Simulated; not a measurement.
# Run report: Cu, molecular dynamics (part 1 of 3)

Cu (slab, 24 atoms in the cell), computed with DFT PBE, scalar-relativistic, plane waves, PAW, no spin polarisation.

The input holds or restrains some coordinates. It belongs to a series of runs on one base structure; here: dynamics from the last frame of the run before. Figures and captions count atoms from 1; the log counts them from 0 in places.

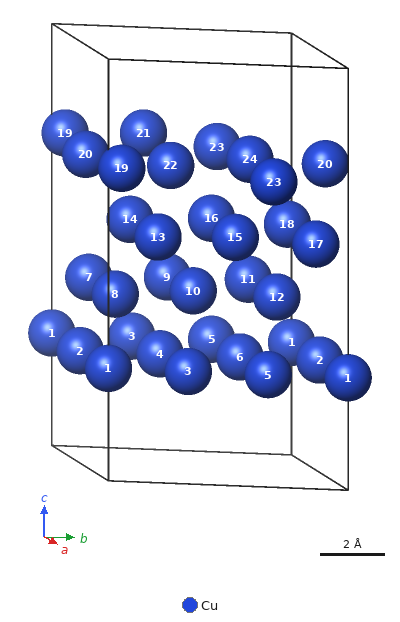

The starting structure (spheres-only view of the cell of the calculation, with the vacuum cut short, seen slightly off an axis; atoms are numbered from 1 in the order of the input). An atom can appear more than once, as a periodic image.

**The input**
```yaml
crystal:
  lattice:
    - [5.105311, 0.0, 0.0]
    - [3.828983, 6.631993, 0.0]
    - [0.0, 0.0, 18.252703]
  atoms:
    - { symbol: Cu, position: [0.0, 0.0, 0.0547864] }
    - { symbol: Cu, position: [0.5, 0.0, 0.0547864] }
    - { symbol: Cu, position: [0.0, 0.33333333, 0.0547864] }
    - { symbol: Cu, position: [0.5, 0.33333333, 0.0547864] }
    - { symbol: Cu, position: [0.0, 0.66666667, 0.0547864] }
    - { symbol: Cu, position: [0.5, 0.66666667, 0.0547864] }
    - { symbol: Cu, position: [0.17453893, 0.11272051, 0.16648778] }
    - { symbol: Cu, position: [0.67407654, 0.10537966, 0.16788614] }
    - { symbol: Cu, position: [0.130152, 0.45165403, 0.17003248] }
    - { symbol: Cu, position: [0.65599116, 0.4349491, 0.17810708] }
    - { symbol: Cu, position: [0.17520741, 0.77840794, 0.17422085] }
    - { symbol: Cu, position: [0.65038177, 0.78510436, 0.17251226] }
    - { symbol: Cu, position: [-0.1103507, 0.23295507, 0.28487776] }
    - { symbol: Cu, position: [0.37958241, 0.23676344, 0.2843464] }
    - { symbol: Cu, position: [-0.15769438, 0.56651462, 0.28683172] }
    - { symbol: Cu, position: [0.35736714, 0.58190622, 0.2906414] }
    - { symbol: Cu, position: [-0.14043414, 0.8985388, 0.28154216] }
    - { symbol: Cu, position: [0.3599696, 0.89810216, 0.28556992] }
    - { symbol: Cu, position: [-0.03094706, 0.06292587, 0.40899492] }
    - { symbol: Cu, position: [0.52816402, 0.01660958, 0.40537117] }
    - { symbol: Cu, position: [0.0664646, 0.36665257, 0.42004285] }
    - { symbol: Cu, position: [0.56134391, 0.36323219, 0.39348571] }
    - { symbol: Cu, position: [0.0247055, 0.68421008, 0.39875191] }
    - { symbol: Cu, position: [0.54401623, 0.69810196, 0.40893443] }
basis:
  ecutwfc: 420.0
kpoints:
  mp_grid: { grid: [2, 2, 1] }
hamiltonian:
  xc: pbe
scf:
  occupations: { method: fermi_dirac, width: 0.1 }
  lower_state_search: "off"
md:
  timestep: 3
  n_steps: 260
  ensemble: nve
  temperature: 1000.0
  initial_velocities: maxwell_boltzmann
  seed: 269457
  constraints: [{ sites: [0, 1, 2, 3, 4, 5] }]
```

Run on 4 threads of Intel Xeon (Sapphire Rapids), 16 GiB of memory available, shared host.

Launched with:
```bash
dft run input.yaml --threads 4 --pin off --max-ram 10240MiB --backend cpu --events-out ev --progress --plain --runs-dir out
```

**The program's output**
```
Warning: md: disabling space-group detection — thermal motion breaks the input geometry's symmetry, so no spatial operation reduces the k-mesh or symmetrises the density; time reversal is kept, so that k and −k are solved as one point where they differ and the mesh holds both, and exact exchange and, on two spinor components, a DFT+U term hold to it where the run has them: on two components no moment then forms, and a state that bears one, which a typed moment (crystal.atoms[].spin; refused beside efield: under a hybrid functional) reaches, can lie lower, under hf by electronvolts; crystal.symmetry.detect: false (a key that needs symmetry detection or time reversal refuses this as the deck is read) with time_reversal: false beside it drops time reversal too
Engine: dft, x86_64-unknown-linux-gnu
Pseudopotentials: kind: paw
Pseudopotential: Cu, paw, valence charge 19, recommended cutoff 420 eV (normal), Cu.paw
Functional definition: PBE
  parameter kappa = 0.804
  parameter beta = 0.06672455060314922
  exchange = pbe_x(kappa = kappa, mu = beta*pi^2/3)
  correlation = pbe_c(beta = beta)
Crystal: 24 atoms, lattice volume = 618.007 Å³
Basis set: ecut = 420 eV, 12099 PW (Γ), exchange–correlation on 72×108×250 points (8 copies of the dense FFT grid, shifted against one another)
Bands: 274, of which v1, the nominal top of the filled ones, is band 228 counted from 1 (227 counted from 0)
Symmetry: 1 space group operations
k-points: 4
Non-local potential: Cu, projectors of the file, l = 0: 3, l = 1: 2, l = 2: 3, l = 3: 1
PAW form: soft (Blöchl's): semilocal exchange-correlation on the pseudo side does not see the compensation charge
PAW one-centre angular grid: Cu, 590 points (default); XC on 64 Gauss nodes
Initial density: superposition of atomic densities (neutral atoms: chi_scale 0, normalization atom), corrected by the library's trained network
Initial wavefunctions: pseudopotential atomic-orbital guess
Functional: x = pbe(κ = 0.804, μ = 0.2195149727645171), c = pbe(β = 0.06672455060314922)
SCF iter   1: F=—  HF=-158996.747374 eV  |F-HF|=—  |Δ(HF+E_count)|=         —  Δρ=4.16e-3  dr2=1.74e-1  ethr=1.77e-3  ⟨swp⟩=6.2  Hψ=4265  notcnv=0  defer=64
preconditioner: auto → LDOS  [insulator: Δε(μ)=0.317 eV  Ē_g=8.386 eV  σ=0.100 eV  W_gap=0.57  n_scr=180 (ndim 8)  ℏωp=24.3 eV  f_vac=0.491  D(μ)=9.67/eV (n_scr^D=50)  ε∞_Penn≈9.4  β→1.0]
SCF iter   2: F=—  HF=-158996.771239 eV  |F-HF|=—  |Δ(HF+E_count)|=   2.39e-2  Δρ=6.81e-3  dr2=2.35e-1  ethr=3.81e-5  ⟨swp⟩=2.5  Hψ=2216  notcnv=0  defer=113
SCF iter   3: F=—  HF=-158996.759177 eV  |F-HF|=—  |Δ(HF+E_count)|=   1.21e-2  Δρ=6.49e-3  dr2=1.51e-1  ethr=3.81e-5  ⟨swp⟩=2.0  Hψ=1930  notcnv=0  defer=113
SCF iter   4: F=—  HF=-158996.733593 eV  |F-HF|=—  |Δ(HF+E_count)|=   2.56e-2  Δρ=2.95e-3  dr2=3.41e-2  ethr=3.32e-5  ⟨swp⟩=2.0  Hψ=1207  notcnv=0  defer=113
SCF iter   5: F=—  HF=-158996.726123 eV  |F-HF|=—  |Δ(HF+E_count)|=   7.47e-3  Δρ=8.80e-4  dr2=3.16e-3  ethr=7.49e-6  ⟨swp⟩=2.0  Hψ=1671  notcnv=0  defer=111
SCF iter   6: F=—  HF=-158996.725510 eV  |F-HF|=—  |Δ(HF+E_count)|=   6.13e-4  Δρ=1.95e-4  dr2=1.85e-4  ethr=6.92e-7  ⟨swp⟩=2.0  Hψ=1453  notcnv=0  defer=111
SCF iter   7: F=—  HF=-158996.725554 eV  |F-HF|=—  |Δ(HF+E_count)|=   4.45e-5  Δρ=9.24e-5  dr2=3.80e-5  ethr=4.06e-8  ⟨swp⟩=2.2  Hψ=1936  notcnv=0  defer=111
SCF iter   8: F=—  HF=-158996.725277 eV  |F-HF|=—  |Δ(HF+E_count)|=   2.78e-4  Δρ=3.75e-5  dr2=6.95e-6  ethr=8.33e-9  ⟨swp⟩=2.0  Hψ=1458  notcnv=0  defer=111
SCF iter   9: F=—  HF=-158996.725276 eV  |F-HF|=—  |Δ(HF+E_count)|=   2.06e-7  Δρ=7.25e-6  dr2=3.74e-7  ethr=1.52e-9  ⟨swp⟩=2.0  Hψ=1483  notcnv=0  defer=111
SCF iter  10: F=—  HF=-158996.725277 eV  |F-HF|=—  |Δ(HF+E_count)|=   1.94e-7  Δρ=4.12e-6  dr2=7.38e-8  ethr=8.20e-11  ⟨swp⟩=2.5  Hψ=1519  notcnv=0  defer=111
SCF iter  11: F=-158996.725277 eV  HF=-158996.725277 eV  |F-HF|=1.72e-9  |Δ(HF+E_count)|=   1.08e-8  Δρ=1.39e-6  dr2=8.90e-9  ethr=5.26e-12  ⟨swp⟩=5.0  Hψ=3986  notcnv=0
SCF 1 converged in 11 iterations: F = -158996.725277 eV  dr2 = 8.90e-9
  greatest PAW one-centre occupation: 1.000 electrons in one spin orbital (limit 2), on the Cu atom at site 20 (counted from 0), in its partial waves of l = 0
md step     0: t =     0.00 fs  T =  1000.0 K  F+E_penalty+E_count = -158996.72527652 eV  E_kin = 2.326680 eV  conserved = -158994.39859654 eV  (11 SCF iters)
Initial density: handed on by an earlier stage of this run
Initial wavefunctions: those handed on with the density
iter 1 solved again at ethr=4.46e-6 eV; its pass at ethr=3.10e-3 eV (dr2=2.03e-2 eV) is discarded
SCF iter   1: F=—  HF=-158996.747914 eV  |F-HF|=—  |Δ(HF+E_count)|=         —  Δρ=2.36e-3  dr2=1.56e-2  ethr=4.46e-6  ⟨swp⟩=3.0  Hψ=5554  notcnv=0
preconditioner: auto → LDOS  [insulator: Δε(μ)=0.305 eV  Ē_g=8.453 eV  σ=0.100 eV  W_gap=0.55  n_scr=180 (ndim 8)  ℏωp=24.3 eV  f_vac=0.490  D(μ)=9.84/eV (n_scr^D=50)  ε∞_Penn≈9.2  β→1.0]
SCF iter   2: F=—  HF=-158996.741620 eV  |F-HF|=—  |Δ(HF+E_count)|=   6.29e-3  Δρ=1.02e-3  dr2=4.55e-3  ethr=3.41e-6  ⟨swp⟩=2.0  Hψ=2010  notcnv=0
SCF iter   3: F=—  HF=-158996.741491 eV  |F-HF|=—  |Δ(HF+E_count)|=   1.29e-4  Δρ=1.29e-3  dr2=6.01e-3  ethr=9.97e-7  ⟨swp⟩=2.0  Hψ=2157  notcnv=0
SCF iter   4: F=—  HF=-158996.740391 eV  |F-HF|=—  |Δ(HF+E_count)|=   1.10e-3  Δρ=3.41e-4  dr2=4.51e-4  ethr=9.97e-7  ⟨swp⟩=2.0  Hψ=1585  notcnv=0
SCF iter   5: F=—  HF=-158996.740296 eV  |F-HF|=—  |Δ(HF+E_count)|=   9.45e-5  Δρ=1.72e-4  dr2=1.06e-4  ethr=9.90e-8  ⟨swp⟩=2.0  Hψ=1914  notcnv=0
SCF iter   6: F=—  HF=-158996.740280 eV  |F-HF|=—  |Δ(HF+E_count)|=   1.59e-5  Δρ=2.95e-5  dr2=3.15e-6  ethr=2.32e-8  ⟨swp⟩=2.0  Hψ=1577  notcnv=0
SCF iter   7: F=—  HF=-158996.739963 eV  |F-HF|=—  |Δ(HF+E_count)|=   3.17e-4  Δρ=2.03e-5  dr2=1.84e-6  ethr=6.91e-10  ⟨swp⟩=2.0  Hψ=2025  notcnv=0
SCF iter   8: F=—  HF=-158996.739963 eV  |F-HF|=—  |Δ(HF+E_count)|=   1.03e-8  Δρ=1.19e-5  dr2=7.04e-7  ethr=4.03e-10  ⟨swp⟩=2.0  Hψ=1350  notcnv=0
SCF iter   9: F=—  HF=-158996.739963 eV  |F-HF|=—  |Δ(HF+E_count)|=   6.17e-8  Δρ=3.12e-6  dr2=7.32e-8  ethr=1.54e-10  ⟨swp⟩=2.2  Hψ=1640  notcnv=0
SCF iter  10: F=-158996.739963 eV  HF=-158996.739963 eV  |F-HF|=2.82e-9  |Δ(HF+E_count)|=   1.41e-8  Δρ=1.11e-6  dr2=8.27e-9  ethr=5.26e-12  ⟨swp⟩=4.0  Hψ=3472  notcnv=0
SCF 2 converged in 10 iterations: F = -158996.739963 eV  dr2 = 8.27e-9
md step     1: t =     3.00 fs  T =  1006.1 K  F+E_penalty+E_count = -158996.73996318 eV  E_kin = 2.340921 eV  conserved = -158994.39904232 eV  (10 SCF iters)
[... from here on the SCF iterations and repeated set-up lines of each step are left out, up to the last step ...]
md step     2: t =     6.00 fs  T =   996.8 K  F+E_penalty+E_count = -158996.71853728 eV  E_kin = 2.319199 eV  conserved = -158994.39933873 eV  (10 SCF iters)
md step     3: t =     9.00 fs  T =   970.4 K  F+E_penalty+E_count = -158996.65716125 eV  E_kin = 2.257737 eV  conserved = -158994.39942434 eV  (10 SCF iters)
md step     4: t =    12.00 fs  T =   926.7 K  F+E_penalty+E_count = -158996.55541411 eV  E_kin = 2.156162 eV  conserved = -158994.39925240 eV  (10 SCF iters)
md step     5: t =    15.00 fs  T =   867.4 K  F+E_penalty+E_count = -158996.41698810 eV  E_kin = 2.018188 eV  conserved = -158994.39879968 eV  (6 SCF iters)
md step     6: t =    18.00 fs  T =   795.9 K  F+E_penalty+E_count = -158996.24998423 eV  E_kin = 1.851905 eV  conserved = -158994.39807959 eV  (5 SCF iters)
md step     7: t =    21.00 fs  T =   717.5 K  F+E_penalty+E_count = -158996.06663722 eV  E_kin = 1.669486 eV  conserved = -158994.39715104 eV  (5 SCF iters)
md step     8: t =    24.00 fs  T =   638.8 K  F+E_penalty+E_count = -158995.88232060 eV  E_kin = 1.486199 eV  conserved = -158994.39612157 eV  (5 SCF iters)
md step     9: t =    27.00 fs  T =   566.8 K  F+E_penalty+E_count = -158995.71380598 eV  E_kin = 1.318669 eV  conserved = -158994.39513747 eV  (5 SCF iters)
md step    10: t =    30.00 fs  T =   508.3 K  F+E_penalty+E_count = -158995.57696586 eV  E_kin = 1.182611 eV  conserved = -158994.39435490 eV  (10 SCF iters)
md step    11: t =    33.00 fs  T =   468.7 K  F+E_penalty+E_count = -158995.48435088 eV  E_kin = 1.090449 eV  conserved = -158994.39390233 eV  (5 SCF iters)
md step    12: t =    36.00 fs  T =   451.0 K  F+E_penalty+E_count = -158995.44321624 eV  E_kin = 1.049371 eV  conserved = -158994.39384502 eV  (5 SCF iters)
md step    13: t =    39.00 fs  T =   455.7 K  F+E_penalty+E_count = -158995.45452533 eV  E_kin = 1.060360 eV  conserved = -158994.39416550 eV  (7 SCF iters)
md step    14: t =    42.00 fs  T =   480.7 K  F+E_penalty+E_count = -158995.51320370 eV  E_kin = 1.118433 eV  conserved = -158994.39477027 eV  (4 SCF iters)
md step    15: t =    45.00 fs  T =   521.8 K  F+E_penalty+E_count = -158995.60953030 eV  E_kin = 1.214008 eV  conserved = -158994.39552247 eV  (5 SCF iters)
md step    16: t =    48.00 fs  T =   573.7 K  F+E_penalty+E_count = -158995.73120619 eV  E_kin = 1.334923 eV  conserved = -158994.39628344 eV  (4 SCF iters)
md step    17: t =    51.00 fs  T =   631.2 K  F+E_penalty+E_count = -158995.86549454 eV  E_kin = 1.468549 eV  conserved = -158994.39694569 eV  (4 SCF iters)
md step    18: t =    54.00 fs  T =   689.2 K  F+E_penalty+E_count = -158996.00093215 eV  E_kin = 1.603485 eV  conserved = -158994.39744698 eV  (5 SCF iters)
md step    19: t =    57.00 fs  T =   743.8 K  F+E_penalty+E_count = -158996.12837292 eV  E_kin = 1.730605 eV  conserved = -158994.39776834 eV  (5 SCF iters)
md step    20: t =    60.00 fs  T =   792.3 K  F+E_penalty+E_count = -158996.24138005 eV  E_kin = 1.843458 eV  conserved = -158994.39792210 eV  (9 SCF iters)
md step    21: t =    63.00 fs  T =   833.0 K  F+E_penalty+E_count = -158996.33613252 eV  E_kin = 1.938195 eV  conserved = -158994.39793748 eV  (5 SCF iters)
md step    22: t =    66.00 fs  T =   865.3 K  F+E_penalty+E_count = -158996.41104392 eV  E_kin = 2.013193 eV  conserved = -158994.39785070 eV  (5 SCF iters)
md step    23: t =    69.00 fs  T =   889.1 K  F+E_penalty+E_count = -158996.46625200 eV  E_kin = 2.068553 eV  conserved = -158994.39769935 eV  (4 SCF iters)
md step    24: t =    72.00 fs  T =   905.0 K  F+E_penalty+E_count = -158996.50308220 eV  E_kin = 2.105566 eV  conserved = -158994.39751571 eV  (5 SCF iters)
md step    25: t =    75.00 fs  T =   913.8 K  F+E_penalty+E_count = -158996.52354879 eV  E_kin = 2.126223 eV  conserved = -158994.39732584 eV  (4 SCF iters)
md step    26: t =    78.00 fs  T =   916.7 K  F+E_penalty+E_count = -158996.52993805 eV  E_kin = 2.132789 eV  conserved = -158994.39714931 eV  (4 SCF iters)
md step    27: t =    81.00 fs  T =   914.4 K  F+E_penalty+E_count = -158996.52450150 eV  E_kin = 2.127506 eV  conserved = -158994.39699575 eV  (5 SCF iters)
md step    28: t =    84.00 fs  T =   907.9 K  F+E_penalty+E_count = -158996.50927118 eV  E_kin = 2.112403 eV  conserved = -158994.39686827 eV  (5 SCF iters)
md step    29: t =    87.00 fs  T =   897.9 K  F+E_penalty+E_count = -158996.48598734 eV  E_kin = 2.089224 eV  conserved = -158994.39676379 eV  (5 SCF iters)
md step    30: t =    90.00 fs  T =   885.1 K  F+E_penalty+E_count = -158996.45611471 eV  E_kin = 2.059439 eV  conserved = -158994.39667541 eV  (10 SCF iters)
md step    31: t =    93.00 fs  T =   870.0 K  F+E_penalty+E_count = -158996.42091303 eV  E_kin = 2.024317 eV  conserved = -158994.39659599 eV  (5 SCF iters)
md step    32: t =    96.00 fs  T =   853.2 K  F+E_penalty+E_count = -158996.38152858 eV  E_kin = 1.985009 eV  conserved = -158994.39651957 eV  (4 SCF iters)
md step    33: t =    99.00 fs  T =   834.9 K  F+E_penalty+E_count = -158996.33907993 eV  E_kin = 1.942640 eV  conserved = -158994.39644032 eV  (5 SCF iters)
md step    34: t =   102.00 fs  T =   815.9 K  F+E_penalty+E_count = -158996.29471985 eV  E_kin = 1.898365 eV  conserved = -158994.39635483 eV  (5 SCF iters)
md step    35: t =   105.00 fs  T =   796.6 K  F+E_penalty+E_count = -158996.24966596 eV  E_kin = 1.853401 eV  conserved = -158994.39626454 eV  (5 SCF iters)
md step    36: t =   108.00 fs  T =   777.5 K  F+E_penalty+E_count = -158996.20519495 eV  E_kin = 1.809023 eV  conserved = -158994.39617204 eV  (4 SCF iters)
md step    37: t =   111.00 fs  T =   759.2 K  F+E_penalty+E_count = -158996.16260018 eV  E_kin = 1.766517 eV  conserved = -158994.39608312 eV  (5 SCF iters)
md step    38: t =   114.00 fs  T =   742.3 K  F+E_penalty+E_count = -158996.12311308 eV  E_kin = 1.727108 eV  conserved = -158994.39600519 eV  (4 SCF iters)
md step    39: t =   117.00 fs  T =   727.2 K  F+E_penalty+E_count = -158996.08779433 eV  E_kin = 1.691847 eV  conserved = -158994.39594687 eV  (5 SCF iters)
md step    40: t =   120.00 fs  T =   714.1 K  F+E_penalty+E_count = -158996.05740624 eV  E_kin = 1.661489 eV  conserved = -158994.39591730 eV  (10 SCF iters)
md step    41: t =   123.00 fs  T =   703.3 K  F+E_penalty+E_count = -158996.03228683 eV  E_kin = 1.636364 eV  conserved = -158994.39592307 eV  (5 SCF iters)
md step    42: t =   126.00 fs  T =   694.7 K  F+E_penalty+E_count = -158996.01225189 eV  E_kin = 1.616283 eV  conserved = -158994.39596856 eV  (5 SCF iters)
md step    43: t =   129.00 fs  T =   687.9 K  F+E_penalty+E_count = -158995.99655299 eV  E_kin = 1.600501 eV  conserved = -158994.39605203 eV  (5 SCF iters)
md step    44: t =   132.00 fs  T =   682.4 K  F+E_penalty+E_count = -158995.98391498 eV  E_kin = 1.587751 eV  conserved = -158994.39616441 eV  (4 SCF iters)
md step    45: t =   135.00 fs  T =   677.5 K  F+E_penalty+E_count = -158995.97266342 eV  E_kin = 1.576371 eV  conserved = -158994.39629225 eV  (4 SCF iters)
md step    46: t =   138.00 fs  T =   672.4 K  F+E_penalty+E_count = -158995.96093584 eV  E_kin = 1.564518 eV  conserved = -158994.39641803 eV  (4 SCF iters)
md step    47: t =   141.00 fs  T =   666.4 K  F+E_penalty+E_count = -158995.94695167 eV  E_kin = 1.550430 eV  conserved = -158994.39652214 eV  (4 SCF iters)
md step    48: t =   144.00 fs  T =   658.8 K  F+E_penalty+E_count = -158995.92929901 eV  E_kin = 1.532712 eV  conserved = -158994.39658700 eV  (5 SCF iters)
md step    49: t =   147.00 fs  T =   649.2 K  F+E_penalty+E_count = -158995.90718972 eV  E_kin = 1.510589 eV  conserved = -158994.39660061 eV  (4 SCF iters)
```

The PBE dynamics run behind this (24 atoms in its input) took 20 min on 4 threads of Intel Xeon Platinum 8488C (Sapphire Rapids). The machine was shared, and the program was a development build.
